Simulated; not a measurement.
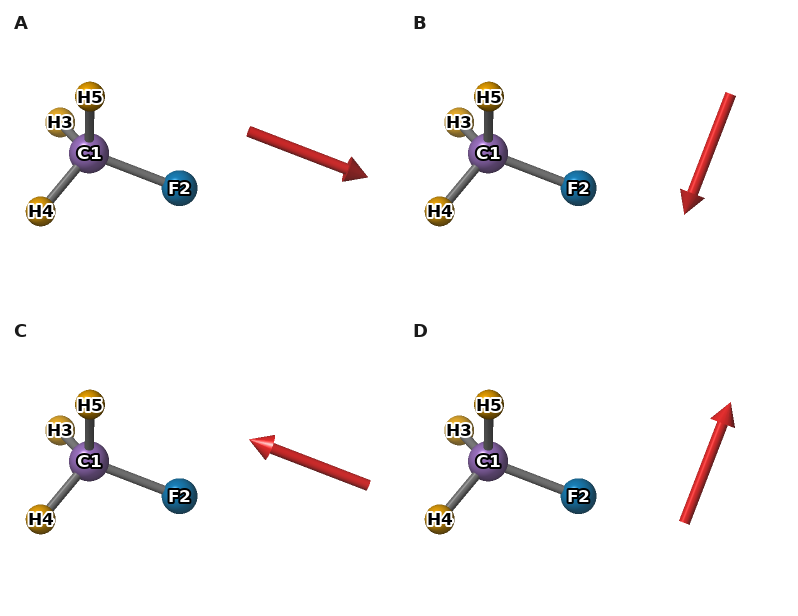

The same molecule four times, each with an arrow. The computed structure is the end point of a PBE-D4/def2-SVP optimisation. No frequency run is at hand to confirm it as a minimum. Level of theory: RKS PBE-D4/def2-SVP.

Question: Which arrow points along the dipole moment, from the negative to the positive end?

Answer: C. The dipole moment is 1.61 D; it points from the side of F2 to the side of H3, H4, H5 (the outermost atoms at the two ends).

A run of the calculation behind this (5 atoms in its input) took 44 s of wall time on 2 threads of AMD EPYC 7571. The host was shared, so the time is rough. The program was a development build.
